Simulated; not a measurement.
## Run report: C, molecular dynamics (part 1 of 2)

System: C (slab, 32 atoms in the cell).
Method: DFT PBEsol, scalar-relativistic, plane waves, PAW, PAW set soft_1, no spin polarisation.

One setting was made poor on purpose. It belongs to a series of runs on one base structure; here: dynamics from the start.

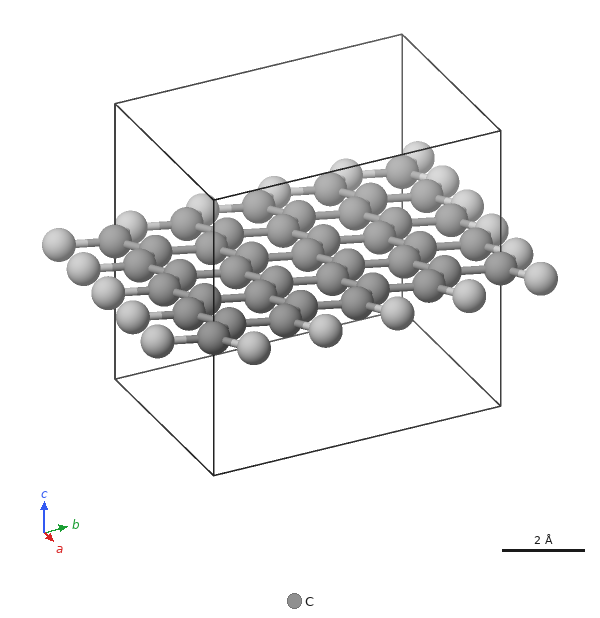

**Figure 1.** The starting structure (ball-and-stick view of the cell of the calculation, with the vacuum cut short, seen slightly off an axis; neighbours outside the cell are drawn fainter). Near neighbours in the crystal (not all of them lie inside the picture): C has 3 C at 1.42 Å.

The input:
```yaml
crystal:
  lattice:
    - [9.864, 0.0, 0.0]
    - [-4.932, 8.542475, 0.0]
    - [0.0, 0.0, 11.0]
  atoms:
    - { symbol: C, position: [0.0, 0.0, 0.0909091] }
    - { symbol: C, position: [0.16666667, 0.08333333, 0.0909091] }
    - { symbol: C, position: [-1.0e-08, 0.24999999, 0.0909091] }
    - { symbol: C, position: [0.16666666, 0.33333333, 0.0909091] }
    - { symbol: C, position: [-1.0e-08, 0.49999999, 0.0909091] }
    - { symbol: C, position: [0.16666666, 0.58333332, 0.0909091] }
    - { symbol: C, position: [-2.0e-08, 0.74999998, 0.0909091] }
    - { symbol: C, position: [0.16666665, 0.83333331, 0.0909091] }
    - { symbol: C, position: [0.25000001, 0.0, 0.0909091] }
    - { symbol: C, position: [0.41666667, 0.08333333, 0.0909091] }
    - { symbol: C, position: [0.25, 0.24999999, 0.0909091] }
    - { symbol: C, position: [0.41666667, 0.33333333, 0.0909091] }
    - { symbol: C, position: [0.24999999, 0.49999999, 0.0909091] }
    - { symbol: C, position: [0.41666666, 0.58333332, 0.0909091] }
    - { symbol: C, position: [0.24999999, 0.74999998, 0.0909091] }
    - { symbol: C, position: [0.41666666, 0.83333331, 0.0909091] }
    - { symbol: C, position: [0.50000001, 0.0, 0.0909091] }
    - { symbol: C, position: [0.66666668, 0.08333333, 0.0909091] }
    - { symbol: C, position: [0.50000001, 0.24999999, 0.0909091] }
    - { symbol: C, position: [0.66666667, 0.33333333, 0.0909091] }
    - { symbol: C, position: [0.5, 0.49999999, 0.0909091] }
    - { symbol: C, position: [0.66666667, 0.58333332, 0.0909091] }
    - { symbol: C, position: [0.49999999, 0.74999998, 0.0909091] }
    - { symbol: C, position: [0.66666666, 0.83333331, 0.0909091] }
    - { symbol: C, position: [0.75000002, 0.0, 0.0909091] }
    - { symbol: C, position: [0.91666669, 0.08333333, 0.0909091] }
    - { symbol: C, position: [0.75000001, 0.24999999, 0.0909091] }
    - { symbol: C, position: [0.91666668, 0.33333333, 0.0909091] }
    - { symbol: C, position: [0.75000001, 0.49999999, 0.0909091] }
    - { symbol: C, position: [0.91666667, 0.58333332, 0.0909091] }
    - { symbol: C, position: [0.75, 0.74999998, 0.0909091] }
    - { symbol: C, position: [0.91666667, 0.83333331, 0.0909091] }
basis:
  ecutwfc: 420.0
kpoints:
  mp_grid: { grid: [1, 1, 1] }
hamiltonian:
  xc: pbesol
  pseudopotentials: { kind: paw, paw: { folder: soft_1 } }
scf:
  occupations: { method: fermi_dirac, width: 0.002 }
  lower_state_search: "off"
  max_iter: 69
md:
  timestep: 1
  n_steps: 180
  ensemble: nvt_langevin
  temperature: 700.0
  initial_velocities: maxwell_boltzmann
  seed: 418400
  friction: 0.005
```

Launch command:
```bash
dft run input.yaml --threads 1 --pin off --max-ram 3072MiB --backend cpu --events-out ev --progress --plain --runs-dir out
```

What the program printed:
```
Warning: md: disabling space-group detection — thermal motion breaks the input geometry's symmetry, so no spatial operation reduces the k-mesh or symmetrises the density; time reversal is kept, so that k and −k are solved as one point where they differ and the mesh holds both, and exact exchange and, on two spinor components, a DFT+U term hold to it where the run has them: on two components no moment then forms, and a state that bears one, which a typed moment (crystal.atoms[].spin; refused beside efield: under a hybrid functional) reaches, can lie lower, under hf by electronvolts; crystal.symmetry.detect: false (a key that needs symmetry detection or time reversal refuses this as the deck is read) with time_reversal: false beside it drops time reversal too
Warning: [file] the record states the generating functional pbe (its physics header spells it `PBE`), which answers neither for hamiltonian.xc's functional nor for the pbesol family's — results may be inconsistent (PPs are generated against a specific XC)
Engine: dft, aarch64-unknown-linux-gnu
Pseudopotentials: kind: paw
Pseudopotential: C, paw, valence charge 4, recommended cutoff 420 eV (normal), [file]
Functional definition: PBEsol
  exchange = pbesol_x
  correlation = pbesol_c
Crystal: 32 atoms, lattice volume = 926.893 Å³
Basis set: ecut = 420 eV, 18157 PW (Γ), exchange–correlation on 144×144×150 points (8 copies of the dense FFT grid, shifted against one another)
Bands: 96, of which v1, the nominal top of the filled ones, is band 64 counted from 1 (63 counted from 0)
Symmetry: 1 space group operations
k-points: 1
Non-local potential: C, projectors of the file, l = 0: 2, l = 1: 2, l = 2: 1
PAW form: soft (Blöchl's): semilocal exchange-correlation on the pseudo side does not see the compensation charge
PAW frozen core: C, regenerated for the run's functional, and the local potential with it (the file was generated under x = pbe(κ = 0.804, μ = 0.2195149727645171), c = pbe(β = 0.06672455060314922))
PAW one-centre angular grid: C, 110 points (default); XC on 64 Gauss nodes
Initial density: superposition of atomic densities (neutral atoms: chi_scale 0, normalization atom)
Initial wavefunctions: pseudopotential atomic-orbital guess
Functional: x = pbesol(κ = 0.804, μ = 0.12345679012345678), c = pbesol(β = 0.046)
SCF iter   1: F=—  HF=-7912.737530 eV  |F-HF|=—  |Δ(HF+E_count)|=         —  Δρ=7.03e-2  dr2=4.11e1  ethr=3.10e-3  ⟨swp⟩=8.0  Hψ=534  notcnv=0  defer=12
preconditioner: auto → Resta (q_TF=auto, 1.961 Å⁻¹)  ε∞=1.7  [insulator: Δε(μ)=4.124 eV  Ē_g=16.268 eV  σ=0.002 eV  W_gap=1.00  n_scr=120 (ndim 8)  ℏωp=13.8 eV  f_vac=0.616  D(μ)=0.00/eV (n_scr^D=0)  ε∞_Penn≈1.7  vacuum switching on, ρ_ref=1.9e-2 e/Å³]
SCF iter   2: F=—  HF=-7897.220348 eV  |F-HF|=—  |Δ(HF+E_count)|=    1.55e1  Δρ=2.94e-2  dr2=6.60e0  ethr=3.10e-3  ⟨swp⟩=3.0  Hψ=193  notcnv=0  defer=23
SCF iter   3: F=—  HF=-7894.525157 eV  |F-HF|=—  |Δ(HF+E_count)|=    2.70e0  Δρ=3.42e-3  dr2=3.77e-2  ethr=3.10e-3  ⟨swp⟩=2.0  Hψ=146  notcnv=0  defer=23
SCF iter   4: F=—  HF=-7894.538056 eV  |F-HF|=—  |Δ(HF+E_count)|=   1.29e-2  Δρ=2.76e-4  dr2=1.56e-3  ethr=2.95e-5  ⟨swp⟩=3.0  Hψ=190  notcnv=0  defer=23
SCF iter   5: F=—  HF=-7894.537924 eV  |F-HF|=—  |Δ(HF+E_count)|=   1.32e-4  Δρ=1.16e-4  dr2=3.14e-4  ethr=1.22e-6  ⟨swp⟩=2.0  Hψ=141  notcnv=0  defer=23
SCF iter   6: F=—  HF=-7894.537915 eV  |F-HF|=—  |Δ(HF+E_count)|=   9.50e-6  Δρ=7.21e-5  dr2=1.40e-4  ethr=2.45e-7  ⟨swp⟩=4.0  Hψ=186  notcnv=0  defer=23
SCF iter   7: F=—  HF=-7894.537879 eV  |F-HF|=—  |Δ(HF+E_count)|=   3.55e-5  Δρ=3.29e-5  dr2=2.05e-5  ethr=1.09e-7  ⟨swp⟩=2.0  Hψ=96  notcnv=0  defer=23
SCF iter   8: F=—  HF=-7894.537801 eV  |F-HF|=—  |Δ(HF+E_count)|=   7.82e-5  Δρ=7.31e-6  dr2=1.07e-6  ethr=1.60e-8  ⟨swp⟩=2.0  Hψ=116  notcnv=0  defer=23
SCF iter   9: F=-7894.537801 eV  HF=-7894.537801 eV  |F-HF|=1.60e-9  |Δ(HF+E_count)|=   1.65e-8  Δρ=1.09e-6  dr2=1.25e-8  ethr=2.50e-11  ⟨swp⟩=4.0  Hψ=365  notcnv=0
SCF 1 converged in 9 iterations: F = -7894.537801 eV  dr2 = 1.25e-8
  greatest PAW one-centre occupation: 0.669 electrons in one spin orbital (limit 2), on the C atom at site 28 (counted from 0), in its partial waves of l = 0
md step     0: t =     0.00 fs  T =   678.1 K  F+E_penalty+E_count = -7894.53780101 eV  E_kin = 2.804942 eV  (9 SCF iters)
Initial density: handed on by an earlier stage of this run
Initial wavefunctions: those handed on with the density
iter 1 solved again at ethr=3.95e-5 eV; its pass at ethr=3.10e-3 eV (dr2=5.05e-2 eV) is discarded
SCF iter   1: F=—  HF=-7894.447530 eV  |F-HF|=—  |Δ(HF+E_count)|=         —  Δρ=2.61e-3  dr2=5.27e-2  ethr=3.95e-5  ⟨swp⟩=5.0  Hψ=477  notcnv=0
preconditioner: auto → Resta (q_TF=auto, 1.961 Å⁻¹)  ε∞=1.9  [insulator: Δε(μ)=3.929 eV  Ē_g=14.297 eV  σ=0.002 eV  W_gap=1.00  n_scr=120 (ndim 8)  ℏωp=13.8 eV  f_vac=0.655  D(μ)=0.00/eV (n_scr^D=0)  ε∞_Penn≈1.9  vacuum switching on, ρ_ref=1.5e-2 e/Å³]
SCF iter   2: F=—  HF=-7894.431461 eV  |F-HF|=—  |Δ(HF+E_count)|=   1.61e-2  Δρ=9.75e-4  dr2=5.42e-3  ethr=3.95e-5  ⟨swp⟩=3.0  Hψ=180  notcnv=0
SCF iter   3: F=—  HF=-7894.430143 eV  |F-HF|=—  |Δ(HF+E_count)|=   1.32e-3  Δρ=3.96e-4  dr2=7.29e-4  ethr=4.23e-6  ⟨swp⟩=7.0  Hψ=187  notcnv=0
SCF iter   4: F=—  HF=-7894.430037 eV  |F-HF|=—  |Δ(HF+E_count)|=   1.06e-4  Δρ=7.67e-5  dr2=7.58e-5  ethr=5.70e-7  ⟨swp⟩=3.0  Hψ=193  notcnv=0
SCF iter   5: F=—  HF=-7894.430130 eV  |F-HF|=—  |Δ(HF+E_count)|=   9.33e-5  Δρ=3.06e-5  dr2=1.05e-5  ethr=5.92e-8  ⟨swp⟩=2.0  Hψ=168  notcnv=0
SCF iter   6: F=—  HF=-7894.429864 eV  |F-HF|=—  |Δ(HF+E_count)|=   2.66e-4  Δρ=8.78e-6  dr2=6.28e-7  ethr=8.24e-9  ⟨swp⟩=2.0  Hψ=131  notcnv=0
SCF iter   7: F=—  HF=-7894.429864 eV  |F-HF|=—  |Δ(HF+E_count)|=   1.19e-7  Δρ=2.60e-6  dr2=4.46e-8  ethr=4.90e-10  ⟨swp⟩=2.0  Hψ=160  notcnv=0
SCF iter   8: F=-7894.429864 eV  HF=-7894.429864 eV  |F-HF|=1.93e-9  |Δ(HF+E_count)|=   2.07e-8  Δρ=5.92e-7  dr2=2.20e-9  ethr=2.50e-11  ⟨swp⟩=4.0  Hψ=276  notcnv=0
SCF 2 converged in 8 iterations: F = -7894.429864 eV  dr2 = 2.20e-9
  greatest PAW one-centre occupation: 0.673 electrons in one spin orbital (limit 2), on the C atom at site 8 (counted from 0), in its partial waves of l = 0
md step     1: t =     1.00 fs  T =   645.6 K  F+E_penalty+E_count = -7894.42986427 eV  E_kin = 2.670357 eV  (8 SCF iters)
[... from here on the SCF iterations and repeated set-up lines of each step are left out, up to the last step ...]
SCF 3 converged in 8 iterations: F = -7894.133668 eV  dr2 = 2.75e-9
md step     2: t =     2.00 fs  T =   588.2 K  F+E_penalty+E_count = -7894.13366762 eV  E_kin = 2.433157 eV  (8 SCF iters)
md step     3: t =     3.00 fs  T =   487.8 K  F+E_penalty+E_count = -7893.71415986 eV  E_kin = 2.017825 eV  (8 SCF iters)
md step     4: t =     4.00 fs  T =   389.0 K  F+E_penalty+E_count = -7893.26205846 eV  E_kin = 1.609013 eV  (7 SCF iters)
md step     5: t =     5.00 fs  T =   311.2 K  F+E_penalty+E_count = -7892.87481964 eV  E_kin = 1.287079 eV  (6 SCF iters)
md step     6: t =     6.00 fs  T =   248.8 K  F+E_penalty+E_count = -7892.62421075 eV  E_kin = 1.029300 eV  (5 SCF iters)
md step     7: t =     7.00 fs  T =   230.9 K  F+E_penalty+E_count = -7892.53558747 eV  E_kin = 0.954882 eV  (5 SCF iters)
md step     8: t =     8.00 fs  T =   251.0 K  F+E_penalty+E_count = -7892.58911147 eV  E_kin = 1.038152 eV  (6 SCF iters)
md step     9: t =     9.00 fs  T =   291.2 K  F+E_penalty+E_count = -7892.74202269 eV  E_kin = 1.204543 eV  (5 SCF iters)
md step    10: t =    10.00 fs  T =   335.8 K  F+E_penalty+E_count = -7892.93354105 eV  E_kin = 1.388917 eV  (7 SCF iters)
md step    11: t =    11.00 fs  T =   371.3 K  F+E_penalty+E_count = -7893.10393601 eV  E_kin = 1.536004 eV  (5 SCF iters)
md step    12: t =    12.00 fs  T =   391.9 K  F+E_penalty+E_count = -7893.20825206 eV  E_kin = 1.620962 eV  (5 SCF iters)
md step    13: t =    13.00 fs  T =   404.4 K  F+E_penalty+E_count = -7893.21597228 eV  E_kin = 1.672819 eV  (5 SCF iters)
md step    14: t =    14.00 fs  T =   383.0 K  F+E_penalty+E_count = -7893.12842026 eV  E_kin = 1.584211 eV  (6 SCF iters)
md step    15: t =    15.00 fs  T =   336.5 K  F+E_penalty+E_count = -7892.97713877 eV  E_kin = 1.391787 eV  (5 SCF iters)
md step    16: t =    16.00 fs  T =   309.2 K  F+E_penalty+E_count = -7892.81140938 eV  E_kin = 1.278998 eV  (5 SCF iters)
md step    17: t =    17.00 fs  T =   277.2 K  F+E_penalty+E_count = -7892.68030552 eV  E_kin = 1.146638 eV  (5 SCF iters)
md step    18: t =    18.00 fs  T =   274.4 K  F+E_penalty+E_count = -7892.63820651 eV  E_kin = 1.135079 eV  (5 SCF iters)
md step    19: t =    19.00 fs  T =   288.8 K  F+E_penalty+E_count = -7892.69919030 eV  E_kin = 1.194471 eV  (5 SCF iters)
md step    20: t =    20.00 fs  T =   334.2 K  F+E_penalty+E_count = -7892.84598880 eV  E_kin = 1.382215 eV  (7 SCF iters)
md step    21: t =    21.00 fs  T =   363.2 K  F+E_penalty+E_count = -7893.02812447 eV  E_kin = 1.502300 eV  (5 SCF iters)
md step    22: t =    22.00 fs  T =   385.3 K  F+E_penalty+E_count = -7893.18210640 eV  E_kin = 1.593565 eV  (5 SCF iters)
md step    23: t =    23.00 fs  T =   415.0 K  F+E_penalty+E_count = -7893.26593688 eV  E_kin = 1.716701 eV  (5 SCF iters)
md step    24: t =    24.00 fs  T =   404.6 K  F+E_penalty+E_count = -7893.24678660 eV  E_kin = 1.673487 eV  (5 SCF iters)
md step    25: t =    25.00 fs  T =   360.5 K  F+E_penalty+E_count = -7893.13827339 eV  E_kin = 1.491007 eV  (5 SCF iters)
md step    26: t =    26.00 fs  T =   329.9 K  F+E_penalty+E_count = -7892.98780364 eV  E_kin = 1.364493 eV  (5 SCF iters)
md step    27: t =    27.00 fs  T =   296.0 K  F+E_penalty+E_count = -7892.84113971 eV  E_kin = 1.224362 eV  (5 SCF iters)
md step    28: t =    28.00 fs  T =   285.6 K  F+E_penalty+E_count = -7892.74199433 eV  E_kin = 1.181281 eV  (5 SCF iters)
md step    29: t =    29.00 fs  T =   285.6 K  F+E_penalty+E_count = -7892.72187576 eV  E_kin = 1.181484 eV  (5 SCF iters)
md step    30: t =    30.00 fs  T =   295.4 K  F+E_penalty+E_count = -7892.78354177 eV  E_kin = 1.221754 eV  (7 SCF iters)
md step    31: t =    31.00 fs  T =   321.4 K  F+E_penalty+E_count = -7892.90344619 eV  E_kin = 1.329210 eV  (5 SCF iters)
md step    32: t =    32.00 fs  T =   347.5 K  F+E_penalty+E_count = -7893.04357276 eV  E_kin = 1.437267 eV  (5 SCF iters)
md step    33: t =    33.00 fs  T =   377.8 K  F+E_penalty+E_count = -7893.16980933 eV  E_kin = 1.562749 eV  (5 SCF iters)
md step    34: t =    34.00 fs  T =   394.6 K  F+E_penalty+E_count = -7893.25951221 eV  E_kin = 1.632363 eV  (5 SCF iters)
md step    35: t =    35.00 fs  T =   414.2 K  F+E_penalty+E_count = -7893.29720735 eV  E_kin = 1.713251 eV  (5 SCF iters)
md step    36: t =    36.00 fs  T =   421.0 K  F+E_penalty+E_count = -7893.27821322 eV  E_kin = 1.741388 eV  (5 SCF iters)
md step    37: t =    37.00 fs  T =   424.9 K  F+E_penalty+E_count = -7893.20926091 eV  E_kin = 1.757351 eV  (5 SCF iters)
md step    38: t =    38.00 fs  T =   416.4 K  F+E_penalty+E_count = -7893.11042840 eV  E_kin = 1.722241 eV  (5 SCF iters)
md step    39: t =    39.00 fs  T =   399.6 K  F+E_penalty+E_count = -7893.00747407 eV  E_kin = 1.652888 eV  (5 SCF iters)
md step    40: t =    40.00 fs  T =   393.9 K  F+E_penalty+E_count = -7892.91906089 eV  E_kin = 1.629361 eV  (7 SCF iters)
md step    41: t =    41.00 fs  T =   381.3 K  F+E_penalty+E_count = -7892.87692992 eV  E_kin = 1.577304 eV  (6 SCF iters)
md step    42: t =    42.00 fs  T =   401.1 K  F+E_penalty+E_count = -7892.88873014 eV  E_kin = 1.659100 eV  (5 SCF iters)
md step    43: t =    43.00 fs  T =   425.4 K  F+E_penalty+E_count = -7892.92492548 eV  E_kin = 1.759565 eV  (5 SCF iters)
md step    44: t =    44.00 fs  T =   430.7 K  F+E_penalty+E_count = -7892.95107929 eV  E_kin = 1.781339 eV  (5 SCF iters)
md step    45: t =    45.00 fs  T =   437.0 K  F+E_penalty+E_count = -7892.94530838 eV  E_kin = 1.807628 eV  (5 SCF iters)
md step    46: t =    46.00 fs  T =   456.8 K  F+E_penalty+E_count = -7892.92106501 eV  E_kin = 1.889571 eV  (5 SCF iters)
md step    47: t =    47.00 fs  T =   436.8 K  F+E_penalty+E_count = -7892.87908265 eV  E_kin = 1.806846 eV  (5 SCF iters)
md step    48: t =    48.00 fs  T =   428.2 K  F+E_penalty+E_count = -7892.82039378 eV  E_kin = 1.771045 eV  (5 SCF iters)
md step    49: t =    49.00 fs  T =   404.4 K  F+E_penalty+E_count = -7892.74146308 eV  E_kin = 1.672581 eV  (5 SCF iters)
md step    50: t =    50.00 fs  T =   374.1 K  F+E_penalty+E_count = -7892.65163025 eV  E_kin = 1.547488 eV  (7 SCF iters)
md step    51: t =    51.00 fs  T =   354.5 K  F+E_penalty+E_count = -7892.55912917 eV  E_kin = 1.466301 eV  (6 SCF iters)
md step    52: t =    52.00 fs  T =   316.8 K  F+E_penalty+E_count = -7892.46632853 eV  E_kin = 1.310450 eV  (5 SCF iters)
md step    53: t =    53.00 fs  T =   296.5 K  F+E_penalty+E_count = -7892.39827856 eV  E_kin = 1.226538 eV  (5 SCF iters)
md step    54: t =    54.00 fs  T =   297.0 K  F+E_penalty+E_count = -7892.37702203 eV  E_kin = 1.228283 eV  (5 SCF iters)
md step    55: t =    55.00 fs  T =   323.6 K  F+E_penalty+E_count = -7892.42326981 eV  E_kin = 1.338440 eV  (6 SCF iters)
md step    56: t =    56.00 fs  T =   339.9 K  F+E_penalty+E_count = -7892.53158449 eV  E_kin = 1.406039 eV  (5 SCF iters)
md step    57: t =    57.00 fs  T =   383.8 K  F+E_penalty+E_count = -7892.67259293 eV  E_kin = 1.587385 eV  (5 SCF iters)
md step    58: t =    58.00 fs  T =   410.3 K  F+E_penalty+E_count = -7892.80870155 eV  E_kin = 1.696995 eV  (5 SCF iters)
md step    59: t =    59.00 fs  T =   443.3 K  F+E_penalty+E_count = -7892.91699968 eV  E_kin = 1.833830 eV  (5 SCF iters)
md step    60: t =    60.00 fs  T =   455.5 K  F+E_penalty+E_count = -7892.98648215 eV  E_kin = 1.884170 eV  (7 SCF iters)
md step    61: t =    61.00 fs  T =   466.0 K  F+E_penalty+E_count = -7893.00466721 eV  E_kin = 1.927651 eV  (6 SCF iters)
automatic band count: iteration 1 solves 74 bands in place of 9
[...]
md step   180: t =   180.00 fs  T =   466.9 K  F+E_penalty+E_count = -7892.73133199 eV  E_kin = 1.931429 eV  (7 SCF iters)
```

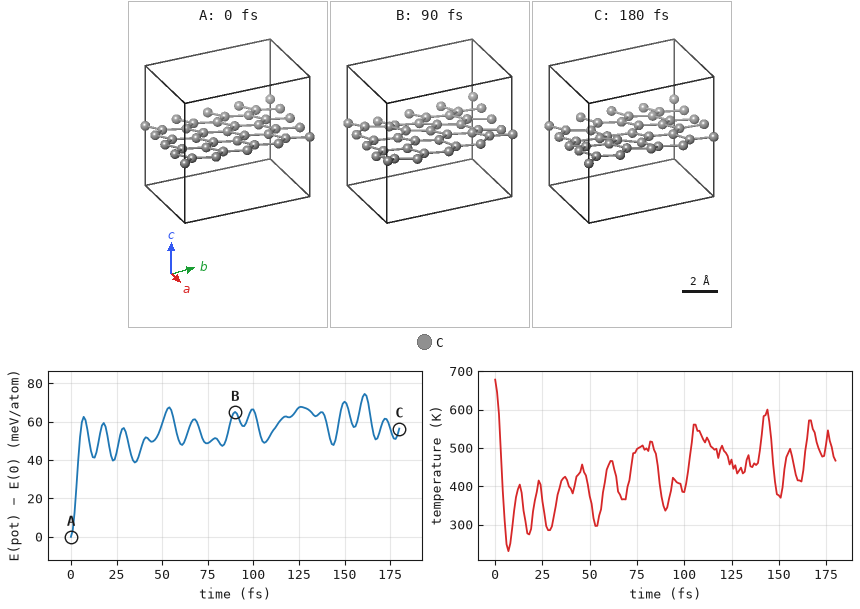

**Figure 2.** Frames of the molecular dynamics (ball-and-stick, simulation cell, with the vacuum cut short, seen slightly off an axis) above the curves, on which the letters mark them. The trajectory kept here has 181 frames over 180 fs. The temperature starts at 678 K, ranges from 231 to 678 K and averages 473 K over the second half. The potential energy ends 56.5 meV/atom above its first value. With the common drift removed, the root-mean-square displacement is 0.11 Å, and C27 has moved furthest (0.22 Å).

```
SCF converged after 7 iterations
Free energy (F): -7892.731332 eV
Harris-Foulkes:  -7892.731332 eV  (|F-HF|=9.30e-9)
Internal energy: -7892.731332 eV  (E = F + TS)
E sigma→0 (E₀):  -7892.731332 eV
Fermi energy:    -1.254266 eV
--- Per-component energies (eV) ---
  E_band       = -1278.539060
  E_kinetic    = 2820.732076
  E_local      = -25998.689673  (includes V_loc(G=0)·N_el)
  E_nonlocal   = 750.688201
  E_hartree    = 11619.558973
  E_xc         = -1485.860506
  E_vxc        = -1836.332477  (∫ρ·V_xc dr)
  E_paw        = -3078.219944  (= ΣΔE_a)
  E_vpaw       = -254.055096  (= ΣTr[D̂ρ^β])
  E_aug_tail   = 0.000503  (compensation charges beyond the density's cutoff)
  E_ewald      = 7478.383822
  E_core_change = 0.675216  (= ΣΔE_core)
  E_smearing   = -0.000000  (= −TS)
  E_closure    = -0.000000  (closes the sum)
  Σ components = -7892.731332   (vs F -7892.731332, Δ=0.00e0)
```

Run time: the PBEsol dynamics run behind this (32 atoms in its input) took 16 min on one thread of Arm Neoverse V1, with a peak memory of 0.7 GiB. The host was shared with other jobs. The program was a development build.
